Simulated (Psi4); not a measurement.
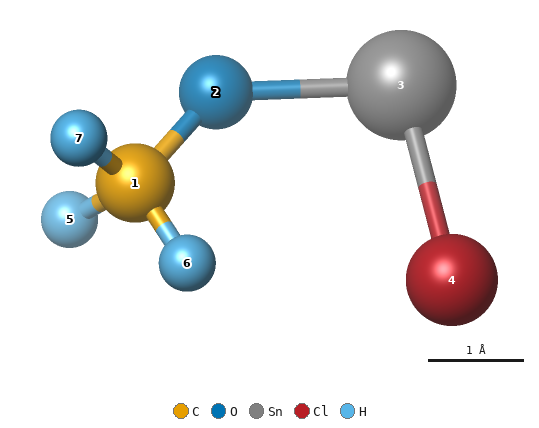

Fig. 1: The input geometry (ball-and-stick view, seen at a tilt; atoms are numbered from 1 in the order of the input). Sticks mark near contacts. Bond lengths as drawn: Cl–Sn 2.39 Å, C–H 1.09 to 1.10 Å, C–O 1.41 Å and O–Sn 1.96 Å.

CH₃ClOSn: single-point calculation

System: CH₃ClOSn.
Method: CCSD(T)/def2-TZVPP, RHF, core potentials def2 (Psi4 1.11).

The geometry was optimised with PBE0/def2-TZVP.

Input (calc.py):
```python
import psi4

psi4.set_memory('4400 MB')
psi4.set_num_threads(2)
psi4.set_output_file('psi4.out', False)

mol = psi4.geometry("""
C      0.025802     0.723012     0.104105
O      0.743105    -0.094813    -0.786035
Sn     0.712137    -2.029040    -1.087366
Cl    -0.934704    -2.618907     0.538821
H     -0.546545     1.465777    -0.461427
H     -0.667357     0.153717     0.731894
H      0.725737     1.257883     0.754565
units angstrom
symmetry c1
""")

options = {'basis': 'def2-TZVPP', 'scf_type': 'df', 'num_frozen_docc': 11, 'cc_type': 'df'}
psi4.set_options(options)

energy_value = psi4.energy("ccsd(t)")
print(f'ccsd(t) energy: {energy_value:.10f} Eh')
```

Run on 2 threads of Intel Xeon (Granite Rapids), 64 GiB of memory available, shared host.

Run as:
```bash
python calc.py
```

Output:
```
Psi4 1.11 release

    For method 'CCSD(T)', SCF Algorithm Type (re)set to DISK_DF.

   => Loading Basis Set <=

    Name: DEF2-TZVPP
    Role: ORBITAL
    Keyword: BASIS

    !!!  WARNING: ECP capability is in beta. Please check occupations closely.  !!!

         ---------------------------------------------------------
                                   SCF
                              RHF Reference
                        2 Threads,   4196 MiB Core
         ---------------------------------------------------------

  ==> Geometry <==

    Molecular point group: c1
    Full point group: C1

    Geometry (in Angstrom), charge = 0, multiplicity = 1:

       Center              X                  Y                   Z               Mass
    ------------   -----------------  -----------------  -----------------  -----------------
         C           -0.320666343822     2.470324910834     0.759472364446    12.000000000000
         O            0.396636656178     1.652499910834    -0.130667635554    15.994914619570
         SN           0.365668656178    -0.281727089166    -0.431998635554   119.902201630000
         CL          -1.281172343822    -0.871594089166     1.194188364446    34.968852682000
         H           -0.893013343822     3.213089910834     0.193940364446     1.007825032230
         H           -1.013825343822     1.901029910834     1.387261364446     1.007825032230
         H            0.379268656178     3.005195910834     1.409932364446     1.007825032230

  Running in c1 symmetry.

  Rotational constants: A =      0.10974  B =      0.09029  C =      0.05000 [cm^-1]
  Rotational constants: A =   3289.97632  B =   2706.96810  C =   1499.00868 [MHz]
  Nuclear repulsion =  241.470628142272545

  Charge       = 0
  Multiplicity = 1
  Electrons    = 56
  Nalpha       = 28
  Nbeta        = 28

  ==> Algorithm <==

  SCF Algorithm Type is DISK_DF.
  DIIS enabled.
  MOM disabled.
  Fractional occupation disabled.
  Guess Type is SAD.
  Energy threshold   = 1.00e-08
  Density threshold  = 1.00e-08
  Integral threshold = 1.00e-12

  ==> Primary Basis <==

  Basis Set: DEF2-TZVPP
    Blend: DEF2-TZVPP
    Number of shells: 70
    Number of basis functions: 196
    Number of Cartesian functions: 224
    Spherical Harmonics?: true
    Max angular momentum: 3

  Core potential: DEF2-TZVPP
    Number of shells: 4
    Number of ECP primitives: 18
    Number of ECP core electrons: 28
    Max angular momentum: 3

   => Loading Basis Set <=

    Name: (DEF2-TZVPP AUX)
    Role: JKFIT
    Keyword: DF_BASIS_SCF

  ==> Integral Setup <==

  ==> DiskDFJK: Density-Fitted J/K Matrices <==

    J tasked:                  Yes
    K tasked:                  Yes
    wK tasked:                  No
    Integrals threads:           2
    Memory [MiB]:             3147
    Algorithm:                Core
    Integral Cache:           SAVE
    Schwarz Cutoff:          1E-12
    Fitting Condition:       1E-10

   => Auxiliary Basis Set <=

  Basis Set: (DEF2-TZVPP AUX)
    Blend: DEF2-UNIVERSAL-JKFIT
    Number of shells: 152
    Number of basis functions: 552
    Number of Cartesian functions: 706
    Spherical Harmonics?: true
    Max angular momentum: 5

  Minimum eigenvalue in the overlap matrix is 5.3780721802E-04.
  Reciprocal condition number of the overlap matrix is 7.2318861090E-05.
    Using symmetric orthogonalization.

  ==> Pre-Iterations <==

  SCF Guess: Superposition of Atomic Densities via on-the-fly atomic UHF (no occupation information).

 WARNING: Atomic UHF is not converging! Try casting from a smaller basis or call Rob at CCMST.
   -------------------------
    Irrep   Nso     Nmo
   -------------------------
     A        196     196
   -------------------------
    Total     196     196
   -------------------------

  ==> Iterations <==

                           Total Energy        Delta E     RMS |[F,P]|

   @DF-RHF iter SAD:  -785.39687103218910   -7.85397e+02   0.00000e+00
   @DF-RHF iter   1:  -787.27086491249486   -1.87399e+00   3.41222e-03 DIIS/ADIIS
   @DF-RHF iter   2:  -787.37771601952136   -1.06851e-01   2.51758e-03 DIIS/ADIIS
   @DF-RHF iter   3:  -787.46057651228966   -8.28605e-02   3.83805e-04 DIIS/ADIIS
   @DF-RHF iter   4:  -787.46319097747028   -2.61447e-03   1.11227e-04 DIIS/ADIIS
   @DF-RHF iter   5:  -787.46361193441044   -4.20957e-04   2.49328e-05 DIIS
   @DF-RHF iter   6:  -787.46364154772425   -2.96133e-05   7.86222e-06 DIIS
   @DF-RHF iter   7:  -787.46364507038948   -3.52267e-06   2.84531e-06 DIIS
   @DF-RHF iter   8:  -787.46364554110858   -4.70719e-07   6.96863e-07 DIIS
   @DF-RHF iter   9:  -787.46364557730283   -3.61943e-08   2.00767e-07 DIIS
   @DF-RHF iter  10:  -787.46364557993832   -2.63549e-09   6.97153e-08 DIIS
   @DF-RHF iter  11:  -787.46364558024663   -3.08319e-10   2.23047e-08 DIIS
   @DF-RHF iter  12:  -787.46364558028074   -3.41061e-11   7.13144e-09 DIIS
  Energy and wave function converged.

  ==> Post-Iterations <==

    Orbital Energies [Eh]
    ---------------------

    Doubly Occupied:

       1A   -104.799765     2A    -20.539413     3A    -11.261633
       4A    -10.528775     5A     -7.995159     6A     -7.994508
       7A     -7.994401     8A     -5.894525     9A     -4.086724
      10A     -4.081572    11A     -4.076831    12A     -1.377584
      13A     -1.354960    14A     -1.352090    15A     -1.347069
      16A     -1.341334    17A     -1.287301    18A     -1.050222
      19A     -0.903216    20A     -0.659408    21A     -0.608846
      22A     -0.601923    23A     -0.542302    24A     -0.452038
      25A     -0.446265    26A     -0.443367    27A     -0.431932
      28A     -0.374683

    Virtual:

      29A      0.004554    30A      0.074769    31A      0.091497
      32A      0.169509    33A      0.173426    34A      0.198248
      35A      0.217229    36A      0.240711    37A      0.249831
      38A      0.270893    39A      0.278412    40A      0.307543
      41A      0.318578    42A      0.341667    43A      0.353743
      44A      0.379032    45A      0.400836    46A      0.411265
      47A      0.526686    48A      0.531426    49A      0.539156
      50A      0.564449    51A      0.584949    52A      0.626668
      53A      0.633635    54A      0.652209    55A      0.654549
      56A      0.680912    57A      0.690193    58A      0.698141
      59A      0.706454    60A      0.731209    61A      0.793075
      62A      0.831036    63A      0.848097    64A      0.869866
      65A      0.871517    66A      0.913203    67A      0.919836
      68A      0.960152    69A      1.003116    70A      1.043521
      71A      1.068519    72A      1.079684    73A      1.105000
      74A      1.107172    75A      1.135868    76A      1.143986
      77A      1.168703    78A      1.219584    79A      1.237539
      80A      1.268166    81A      1.286471    82A      1.318262
      83A      1.331369    84A      1.350024    85A      1.371038
      86A      1.418626    87A      1.434650    88A      1.526613
      89A      1.534490    90A      1.582515    91A      1.610269
      92A      1.659965    93A      1.700902    94A      1.786413
      95A      1.980365    96A      1.999843    97A      2.065204
      98A      2.121406    99A      2.136660   100A      2.193666
     101A      2.219049   102A      2.238964   103A      2.291554
     104A      2.331165   105A      2.405155   106A      2.407533
     107A      2.427819   108A      2.432448   109A      2.442100
     110A      2.445664   111A      2.451456   112A      2.494355
     113A      2.535227   114A      2.589287   115A      2.589353
     116A      2.613758   117A      2.627271   118A      2.636605
     119A      2.674205   120A      2.702671   121A      2.771129
     122A      2.794400   123A      2.825597   124A      2.826531
     125A      2.892008   126A      2.949198   127A      2.969700
     128A      3.110488   129A      3.121589   130A      3.152943
     131A      3.222075   132A      3.232779   133A      3.258815
     134A      3.271199   135A      3.361254   136A      3.439904
     137A      3.527447   138A      3.571959   139A      3.630133
     140A      3.675202   141A      3.748666   142A      3.762573
     143A      3.883288   144A      3.925555   145A      3.955309
     146A      4.000095   147A      4.075245   148A      4.116492
     149A      4.128979   150A      4.346003   151A      4.346339
     152A      4.402993   153A      4.517361   154A      4.544127
     155A      4.582259   156A      4.834520   157A      4.842229
     158A      4.906556   159A      5.176199   160A      5.290834
     161A      5.332181   162A      5.333420   163A      5.370165
     164A      5.502780   165A      5.644317   166A      5.649232
     167A      5.711351   168A      5.730652   169A      5.882867
     170A      5.896452   171A      6.078478   172A      6.093821
     173A      6.399407   174A      6.500989   175A      6.595586
     176A      7.005386   177A      7.126994   178A      7.406522
     179A      7.523900   180A      7.631746   181A      8.690063
     182A      8.710509   183A      8.758479   184A      8.789117
     185A      8.831359   186A     11.509235   187A     11.545798
     188A     11.677034   189A     24.622296   190A     25.735780
     191A     36.861709   192A     37.354591   193A     37.485236
     194A     37.631622   195A     45.365758   196A    114.040751

    Final Occupation by Irrep:
              A
    DOCC [    28 ]
    NA   [    28 ]
    NB   [    28 ]

  @DF-RHF Final Energy:  -787.46364558028074

   => Energetics <=

    Nuclear Repulsion Energy =            241.4706281422725453
    One-Electron Energy =               -1650.2128611057814851
    Two-Electron Energy =                 621.2785873832282277
    Total Energy =                       -787.4636455802807404

Computation Completed

Properties will be evaluated at   0.000000,   0.000000,   0.000000 [a0]

Properties computed using the SCF density matrix

 Multipole Moments:

 ------------------------------------------------------------------------------------
     Multipole            Electronic (a.u.)      Nuclear  (a.u.)        Total (a.u.)
 ------------------------------------------------------------------------------------

 L = 1.  Multiply by 2.5417464519 to convert [e a0] to [Debye]
 Dipole X            :         27.0029635          -26.4820441            0.5209194
 Dipole Y            :        -28.6894360           28.6221113           -0.0673247
 Dipole Z            :        -33.2517893           32.6919963           -0.5597930
 Magnitude           :                                                    0.7676313

 ------------------------------------------------------------------------------------

	total time  =          3 seconds =       0.05 minutes
  Constructing Basis Sets for FNOCC...

   => Loading Basis Set <=

    Name: (DEF2-TZVPP AUX)
    Role: JKFIT
    Keyword: DF_BASIS_SCF

   => Loading Basis Set <=

    Name: (DEF2-TZVPP AUX)
    Role: RIFIT
    Keyword: DF_BASIS_CC

        *******************************************************
        *                                                     *
        *                       DF-CCSD                       *
        *                 Density-fitted CCSD                 *
        *                                                     *
        *                                                     *
        *******************************************************

  ==> 3-index integrals <==

 => Primary Basis Set <=

  Basis Set: DEF2-TZVPP
    Blend: DEF2-TZVPP
    Number of shells: 70
    Number of basis functions: 196
    Number of Cartesian functions: 224
    Spherical Harmonics?: true
    Max angular momentum: 3

  Core potential: DEF2-TZVPP
    Number of shells: 4
    Number of ECP primitives: 18
    Number of ECP core electrons: 28
    Max angular momentum: 3

 => Auxiliary Basis Set <=

  Basis Set: (DEF2-TZVPP AUX)
    Blend: DEF2-TZVPP-RI
    Number of shells: 145
    Number of basis functions: 549
    Number of Cartesian functions: 716
    Spherical Harmonics?: true
    Max angular momentum: 5

  DFTensor Memory: Qso construction needs 0.317 GiB; user supplied 3.893 GiB.
    Number of auxiliary functions:         549

  ==> Memory <==

        Total memory available:              4.098 [GiB]
        CCSD memory requirements:            0.474 [GiB]
            3-index integrals:               0.129 [GiB]
            CCSD intermediates:              0.345 [GiB]
        (T) algorithm:                       0.128 [GiB] (low-memory)

  ==> Input parameters <==

        Freeze core orbitals?                 yes
        Use frozen natural orbitals?           no
        r_convergence:                  1.000e-07
        e_convergence:                  1.000e-06
        Number of DIIS vectors:                 8
        Number of frozen core orbitals:        11
        Number of active occupied orbitals:    17
        Number of active virtual orbitals:    168
        Number of frozen virtual orbitals:      0

  Begin singles and doubles coupled cluster iterations

   Iter  DIIS          Energy       d(Energy)          |d(T)|     time
      0   0 1   -0.9082716006   -0.9082716006    0.4428897686        1
      1   1 1   -0.8997254253    0.0085461753    0.0969741882        6
      2   2 1   -0.9246667530   -0.0249413277    0.0376286898        7
      3   3 1   -0.9271857051   -0.0025189521    0.0246661555        7
      4   4 1   -0.9268981202    0.0002875849    0.0062739031        6
      5   5 1   -0.9267019026    0.0001962176    0.0036678660        7
      6   6 1   -0.9268082188   -0.0001063162    0.0015777204        7
      7   7 1   -0.9267989190    0.0000092998    0.0006564239        6
      8   8 1   -0.9267874987    0.0000114203    0.0002026809        7
      9   8 2   -0.9267989793   -0.0000114806    0.0000885337        7
     10   8 3   -0.9267935005    0.0000054788    0.0000386717        6
     11   8 4   -0.9267931802    0.0000003203    0.0000152275        7
     12   8 5   -0.9267930620    0.0000001182    0.0000061749        7
     13   8 6   -0.9267929846    0.0000000774    0.0000024523        7
     14   8 7   -0.9267930419   -0.0000000573    0.0000009919        6
     15   8 8   -0.9267930668   -0.0000000249    0.0000004013        7
     16   8 1   -0.9267930653    0.0000000015    0.0000001330        7
     17   8 2   -0.9267930632    0.0000000021    0.0000000547        6

  CCSD iterations converged!

        T1 diagnostic:                        0.016580535327
        D1 diagnostic:                        0.065685484133

        OS MP2 correlation energy:           -0.654271637426
        SS MP2 correlation energy:           -0.253999963199
        MP2 correlation energy:              -0.908271600625
      * MP2 total energy:                  -788.371917180905

        OS CCSD correlation energy:          -0.696136409443
        SS CCSD correlation energy:          -0.230656653716
        CCSD correlation energy:             -0.926793063159
      * CCSD total energy:                 -788.390438643440

  Total time for CCSD iterations:     306.91 s (user)
                                       10.52 s (system)
                                         114 s (total)

  Time per iteration:                  18.05 s (user)
                                        0.62 s (system)
                                        6.71 s (total)

	total time  =        116 seconds =       1.93 minutes

        *******************************************************
        *                                                     *
        *                      CCSD(T)                        *
        *                                                     *
        *******************************************************

        Using low-memory algorithm.

        num_threads:                      2
        available memory:        4196.17 mb
        memory requirements:      131.16 mb

        Number of abc combinations: 804440

        Computing (T) correction...

        % complete  total time
              10.0        11 s
              20.0        22 s
              30.0        33 s
              40.0        45 s
              50.0        56 s
              60.0        67 s
              70.0        79 s
              80.0        90 s
              90.0       101 s

        (T) energy                            -0.035390759816

        CCSD(T) correlation energy            -0.962183822975
      * CCSD(T) total energy                -788.425829403255

	total time  =        113 seconds =       1.88 minutes

	total time  =        113 seconds =       1.88 minutes
```

Standard output:
```
ccsd(t) energy: -788.4258294033 Eh
```

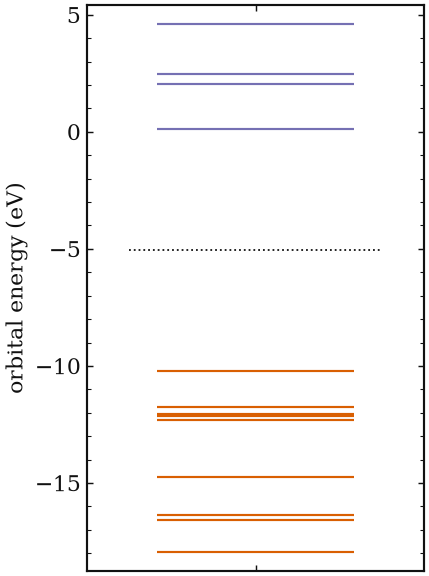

Fig. 2: Orbital energies near the frontier (SCF reference); the dotted line parts filled from empty levels, and levels within 0.02 eV of each other stand side by side. Highest filled −10.20 eV, lowest empty 0.12 eV, 10.32 eV apart.

Summary:

| quantity | value |
| --- | --- |
| outcome | converged |
| total energy | −788.425829 hartree |
| SCF energy | −787.463646 hartree |
| MP2 energy | −788.371917 hartree |
| CCSD energy | −788.390439 hartree |
| correlation energy | −0.962184 hartree |
| (T) correction | −0.035391 hartree |
| basis functions | 196 |
| T1 diagnostic | 0.017 |
| HOMO of the SCF reference | −10.20 eV |
| LUMO of the SCF reference | 0.12 eV |
| wall time | 3.9 min (CPU time 12 min) |
| peak memory | 0.67 GiB |
